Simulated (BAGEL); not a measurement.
# CH4BN2P (SMILES N#CB(N)P): HF/STO-3G (density fitting with qzvpp-jkfit)

Aim: the vertical singlet–triplet gap of CH4BN2P at HF/STO-3G (density fitting with qzvpp-jkfit), from 2 runs. 

The results are computed with BAGEL 1.2.2.

5 further runs of the same task are left out: 1 that didn't finish, 4 set aside as unsound or not needed.

## (1) Starting point

CH4BN2P: 9 atoms, total charge 0, spin state singlet. As SMILES, `N#CB(N)P`. Geometry: relaxed at GFN2-xTB. This is one conformer, not always the lowest.

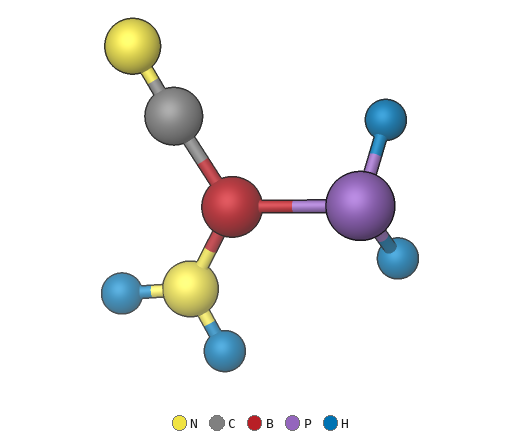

Viewed from a chosen angle; nitrogen yellow, carbon grey, boron red, phosphorus purple, hydrogen blue.

## (2) The energy at HF/STO-3G (density fitting with qzvpp-jkfit)

Input file input.json:

```json
{ "bagel" : [

{
  "title" : "molecule",
  "basis" : "sto-3g",
  "df_basis" : "qzvpp-jkfit",
  "angstrom" : true,
  "geometry" : [
    { "atom" : "N", "xyz" : [    2.242870,   -1.713470,    0.222370 ] },
    { "atom" : "C", "xyz" : [    1.400060,   -0.942170,    0.103670 ] },
    { "atom" : "B", "xyz" : [    0.243630,    0.047790,   -0.015420 ] },
    { "atom" : "N", "xyz" : [    0.082570,    0.773850,   -1.178180 ] },
    { "atom" : "P", "xyz" : [   -0.897710,    0.328430,    1.499820 ] },
    { "atom" : "H", "xyz" : [    0.698590,    0.703050,   -1.972390 ] },
    { "atom" : "H", "xyz" : [   -0.649850,    1.452330,   -1.311980 ] },
    { "atom" : "H", "xyz" : [   -2.090970,    0.352480,    0.792870 ] },
    { "atom" : "H", "xyz" : [   -1.029190,   -1.002290,    1.859230 ] }
  ]
},
{
  "title" : "hf"
},
{
  "title" : "print",
  "file" : "orbitals.molden",
  "orbitals" : true
}

]}
```

Run with:

```bash
$ BAGEL_NUM_THREADS=1 BAGEL input.json > input.out
```

The log of the run:

```text
* using 1 threads per process

  ===============================================================
  ===============================================================

  *** Geometry ***

  { "atom" : "N", "xyz" : [      4.238410,     -3.237989,      0.420218 ] },
  { "atom" : "C", "xyz" : [      2.645730,     -1.780443,      0.195908 ] },
  { "atom" : "B", "xyz" : [      0.460394,      0.090310,     -0.029140 ] },
  { "atom" : "N", "xyz" : [      0.156035,      1.462365,     -2.226438 ] },
  { "atom" : "P", "xyz" : [     -1.696426,      0.620643,      2.834249 ] },
  { "atom" : "H", "xyz" : [      1.320144,      1.328572,     -3.727277 ] },
  { "atom" : "H", "xyz" : [     -1.228039,      2.744506,     -2.479283 ] },
  { "atom" : "H", "xyz" : [     -3.951361,      0.666091,      1.498307 ] },
  { "atom" : "H", "xyz" : [     -1.944887,     -1.894054,      3.513436 ] },

  Number of auxiliary basis functions:      504

  Since a DF basis is specified, we compute 2- and 3-index integrals:
    o Being stored without compression. Storage requirement is 0.004 GB

  Number of basis functions:       33
  Number of electrons      :       44

    * METHOD: MOLECULE                             0.17

  *** RHF ***

  === Nuclear Repulsion ===
   175.2652159341

      * DIIS with orbital gradients will be used.

  === RHF iteration (sto-3g) ===
      0       -508.43525698          0.02049976           0.02
      1       -508.47939489          0.01786902           0.02
      2       -508.54817616          0.00149171           0.02
      3       -508.54940205          0.00034742           0.02
      4       -508.54946559          0.00012718           0.02
      5       -508.54947692          0.00005164           0.02
      6       -508.54947933          0.00002539           0.02
      7       -508.54948004          0.00000683           0.02
      8       -508.54948008          0.00000151           0.02
      9       -508.54948008          0.00000064           0.02
     10       -508.54948008          0.00000028           0.02
     11       -508.54948008          0.00000007           0.02
     12       -508.54948008          0.00000002           0.02
     13       -508.54948008          0.00000001           0.02
     14       -508.54948008          0.00000001           0.02
    * SCF iteration converged.

    * Permanent dipole moment:
           (    0.945901,    -0.917942,     0.795259) a.u.

    * METHOD: HF                                   0.41

    * METHOD: PRINT                                0.00

  ===============================================================
```

Wall time 0.82 s (1 thread of Arm Neoverse V2, shared host).

## (3) The triplet at the same level

Input file input.json:

```json
{ "bagel": [

{
  "title": "molecule",
  "basis": "sto-3g",
  "df_basis": "qzvpp-jkfit",
  "angstrom": "true",
  "geometry": [
    { "atom": "N", "xyz": [       2.242870,      -1.713470,       0.222370 ] },
    { "atom": "C", "xyz": [       1.400060,      -0.942170,       0.103670 ] },
    { "atom": "B", "xyz": [       0.243630,       0.047790,      -0.015420 ] },
    { "atom": "N", "xyz": [       0.082570,       0.773850,      -1.178180 ] },
    { "atom": "P", "xyz": [      -0.897710,       0.328430,       1.499820 ] },
    { "atom": "H", "xyz": [       0.698590,       0.703050,      -1.972390 ] },
    { "atom": "H", "xyz": [      -0.649850,       1.452330,      -1.311980 ] },
    { "atom": "H", "xyz": [      -2.090970,       0.352480,       0.792870 ] },
    { "atom": "H", "xyz": [      -1.029190,      -1.002290,       1.859230 ] }
  ]
},

{
  "title": "uhf",
  "nopen": 2
},

{
  "title": "print",
  "file": "orbitals.molden",
  "orbitals": "true"
}

]}
```

Run with:

```bash
$ BAGEL_NUM_THREADS=1 BAGEL input.json > input.out
```

The log of the run:

```text
* using 1 threads per process

  ===============================================================
  ===============================================================

  *** Geometry ***

  { "atom" : "N", "xyz" : [      4.238410,     -3.237989,      0.420218 ] },
  { "atom" : "C", "xyz" : [      2.645730,     -1.780443,      0.195908 ] },
  { "atom" : "B", "xyz" : [      0.460394,      0.090310,     -0.029140 ] },
  { "atom" : "N", "xyz" : [      0.156035,      1.462365,     -2.226438 ] },
  { "atom" : "P", "xyz" : [     -1.696426,      0.620643,      2.834249 ] },
  { "atom" : "H", "xyz" : [      1.320144,      1.328572,     -3.727277 ] },
  { "atom" : "H", "xyz" : [     -1.228039,      2.744506,     -2.479283 ] },
  { "atom" : "H", "xyz" : [     -3.951361,      0.666091,      1.498307 ] },
  { "atom" : "H", "xyz" : [     -1.944887,     -1.894054,      3.513436 ] },

  Number of auxiliary basis functions:      504

  Since a DF basis is specified, we compute 2- and 3-index integrals:
    o Being stored without compression. Storage requirement is 0.004 GB

  Number of basis functions:       33
  Number of electrons      :       44

    * METHOD: MOLECULE                             0.17

  *** Open-shell HF ***

  === Nuclear Repulsion ===
   175.2652159341

      * DIIS with orbital gradients will be used.

  === UHF iteration (sto-3g) ===
      0       -508.13119542          0.03903501           0.04
      1       -508.16095082          0.04292355           0.04
      2       -508.20891998          0.03915092           0.04
      3       -508.31913774          0.00477872           0.04
      4       -508.32980056          0.00270519           0.04
      5       -508.33578260          0.00138104           0.04
      6       -508.33735765          0.00065650           0.04
      7       -508.33812604          0.00037924           0.04
      8       -508.33853119          0.00024163           0.04
      9       -508.33897030          0.00014265           0.04
     10       -508.33919473          0.00009353           0.04
     11       -508.33935013          0.00006763           0.04
     12       -508.33948986          0.00004575           0.04
     13       -508.33958163          0.00002265           0.04
     14       -508.33959975          0.00001337           0.05
     15       -508.33960510          0.00000580           0.04
     16       -508.33960565          0.00000321           0.04
     17       -508.33960569          0.00000200           0.04
     18       -508.33960571          0.00000139           0.04
     19       -508.33960571          0.00000062           0.04
     20       -508.33960571          0.00000038           0.04
     21       -508.33960571          0.00000032           0.04
     22       -508.33960571          0.00000023           0.04
     23       -508.33960571          0.00000010           0.04
     24       -508.33960571          0.00000007           0.04
     25       -508.33960571          0.00000004           0.04
     26       -508.33960571          0.00000002           0.04
     27       -508.33960571          0.00000001           0.04
     28       -508.33960571          0.00000001           0.04
    * SCF iteration converged.

    * S^2 (UHF) is 2.1822

    * Permanent dipole moment:
           (    2.539574,    -1.443087,    -1.314723) a.u.

    * METHOD: UHF                                  1.29

    * METHOD: PRINT                                0.00

  ===============================================================
```

Wall time 1.7 s (1 thread of Arm Neoverse V2, shared host).

## (4) Summary of results

Level: HF/STO-3G (density fitting with qzvpp-jkfit).

| quantity | value |
| --- | --- |
| singlet: total energy | -508.54948 Eh |
| singlet: dipole moment | 3.91 D |
| singlet: HOMO energy | -7.68 eV |
| singlet: LUMO energy | 6.48 eV |
| singlet: HOMO–LUMO gap | 14.16 eV |
| triplet: total energy | -508.33961 Eh |
| triplet: dipole moment | 8.14 D |
| triplet: ⟨S²⟩ | 2.182 |
| vertical energy of the triplet above the singlet | 5.711 eV |

At this shape the triplet lies 5.71 eV (551 kJ/mol) above the singlet. In a minimal basis such a difference can be off by several eV, whatever the method. ⟨S²⟩ (triplet) is 2.18 where a pure triplet has 2.00: the reference is spin-contaminated.
